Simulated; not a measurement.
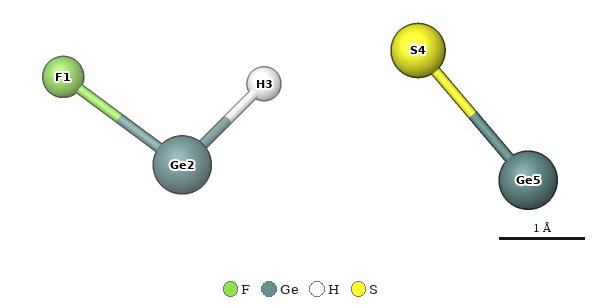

The input geometry (ball-and-stick view, seen at a tilt; atoms are numbered from 1 in the order of the input). Sticks mark near contacts. Bond lengths as drawn: F–Ge 1.76 Å, Ge–H 1.61 Å and Ge–S 2.01 Å.

## Single-point calculation, with input and output: Ge2HSF

System: Ge2HSF, SMILES [F][GeH].[S+]#[Ge-].
Method: wB97X/def2-TZVP, RKS.

**Input file**
```yaml
crystal:
  periodic: [false, false, false]
  atoms:
    - {symbol: F, position_ang: [0.675770, 1.034230, 0.474130]}
    - {symbol: Ge, position_ang: [-0.654230, 0.216830, -0.331170]}
    - {symbol: H, position_ang: [-0.021530, -1.251070, -0.142970]}
    - {symbol: S, position_ang: [-2.178130, -2.239170, 1.299120]}
    - {symbol: Ge, position_ang: [-3.501500, -2.902170, -0.063820]}
basis:
  gaussian:
    orbitals: def2-TZVP
hamiltonian:
  xc: {name: wB97X}
```

Hardware: 1 thread of Intel Xeon @ 2.70GHz, 189 GiB of memory available, shared host.

Command:
```bash
dft run molecule.yaml --threads 1 --pin off --max-ram 2610MiB --events-out events.jsonl --progress --plain --runs-dir runs
```

**What the program printed**
```
Functional definition: wB97X
  name "wB97X"
  parameter omega = 0.3/bohr
  parameter cx = 0.157706
  parameter cx1 = 0.726479
  parameter cx2 = 1.04760
  parameter cx3 = -5.70635
  parameter cx4 = 13.2794
  parameter css1 = -4.33879
  parameter css2 = 18.2308
  parameter css3 = -31.7430
  parameter css4 = 17.2901
  parameter cos1 = 2.37031
  parameter cos2 = -11.3995
  parameter cos3 = 6.58405
  parameter cos4 = -3.78132
  exchange = spin_sum(e_x_unif_sr(omega)*poly(b97_u_x, 1 - cx, cx1, cx2, cx3, cx4)) + cx*exact_x_sr(omega)
      + exact_x_lr(omega)
  correlation = spin_sum(e_c_pw_same_spin*poly(b97_u_same, 1, css1, css2, css3, css4))
      + integral(e_c_pw_opposite_spin*poly(b97_u_opposite, 1, cos1, cos2, cos3, cos4))
1249 factors; their error is unknown
214 factors; integrals over basis functions are off by at most 4.8e-5 eV
mean field evaluation 1: about -126604.2530 eV, gradient 4.7e1 eV
mean field evaluation 2: about -126601.0159 eV, gradient 6.9e1 eV
mean field evaluation 4: about -126608.5571 eV, gradient 1.7e0 eV
mean field evaluation 8: about -126608.5644 eV, gradient 6.3e-2 eV
mean field evaluation 16: about -126608.9210 eV, gradient 5.3e-4 eV
mean field -126608.92097427 eV, -4652.7920271955 hartree, gradient 3.1e-5 eV, S^2 0.000000; 0 other end points of the search recorded, 0 dependent functions left out
reference -126608.92094633 eV, -4652.7920261685 hartree; 45, 45 occupied and 125, 125 virtual orbitals, 1249 factors
Total energy: -126608.92094633 eV, -4652.7920261685 hartree
```

**Summary**

| quantity | value |
| --- | --- |
| outcome | converged |
| total energy | −4652.792026 hartree |
| basis functions | 170 |
| SCF solution under orbital rotations | stable |
| wall time | 21 s |
| peak memory | 0.55 GiB |
